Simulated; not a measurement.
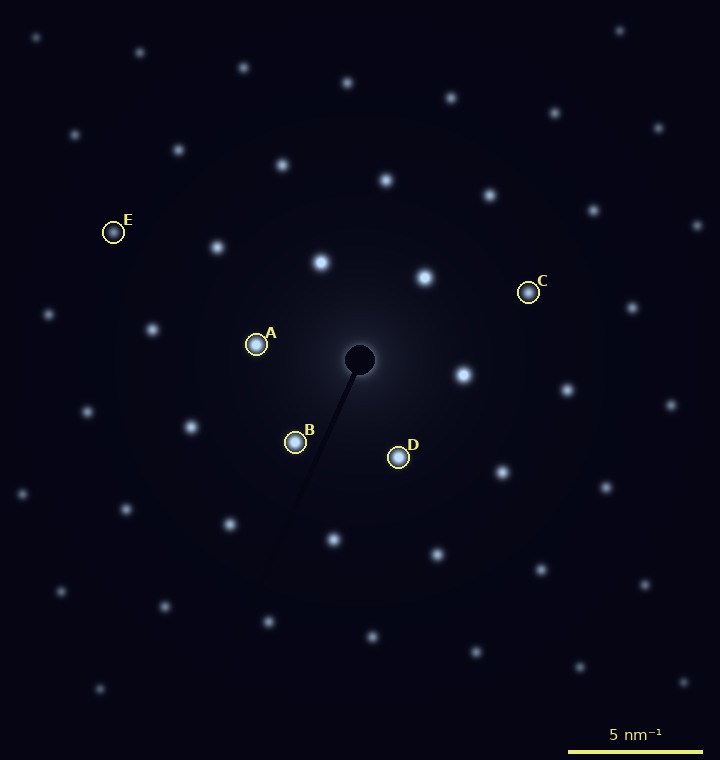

Kinematic zone-axis pattern, calculated for 80 keV electrons with B = 0.3 Å². The zone axis points towards the electron source and the pattern is seen from the source side.

The sample is NdSi, space group Pm-3m (No. 221), a = 3.597 Å. Structure: the input geometry of an electronic-structure calculation (not necessarily at equilibrium); the starting structure was generated, so it need not be a known form of this composition.

Spot A is indexed -1 0 1 and spot B 0 -1 1.

Q: What are the indices of the remaining marked spots?

A: C = −A − B = 1 1 -2 (d = 1.469 Å). D = −A + B = 1 -1 0 (d = 2.544 Å). E = 3A − B = -3 1 2 (d = 0.961 Å).

Q: Find the zone axis.

A: The cross product of A and B is parallel to [111]; every spot obeys hu + kv + lw = 0.

Run time: the PBEsol single point behind this (2 atoms in its input) took 4.5 s of wall time on 4 threads (processor not recorded). The program was a development build.
